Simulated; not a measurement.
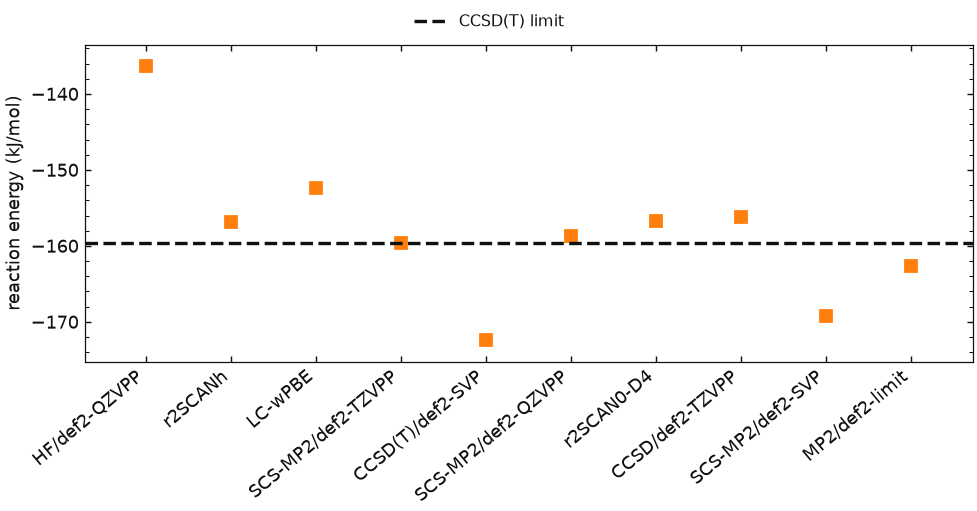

Electronic reaction energy of CH₅B (BC) + C₃H₉N (CCNC) → C₃H₁₀BN (BN(C)CC) + CH₄ (C) (SMILES in brackets) at several levels (functionals in def2-TZVPP unless a basis is named), isolated molecules at PBE0-D4 triple-zeta geometries, minima by their frequencies, no zero-point or thermal terms. The line is frozen-core CCSD(T) at the basis limit (MP2 extrapolated from triple and quadruple zeta, plus CCSD(T) less MP2 in a smaller set). No dispersion term is added to r2SCANh and LC-wPBE. The distance of SCS-MP2/def2-TZVPP, CCSD(T)/def2-SVP, SCS-MP2/def2-QZVPP, CCSD/def2-TZVPP and SCS-MP2/def2-SVP to the limit includes basis error.

Q: What range do the values span, the line included?

A: From −172.4 kJ/mol (CCSD(T)/def2-SVP) to −136.4 kJ/mol (HF/def2-QZVPP).

Q: What do zero-point energy and temperature add?

A: Zero-point change 4.8 kJ/mol; at 298.15 K and 1 bar the CCSD(T) limit plus thermal terms gives an enthalpy of reaction of −155.3 and a free energy of −143.1 kJ/mol (harmonic PBE0-D4 modes, ideal gas).

Known limits of this run: one conformer of each flexible molecule.
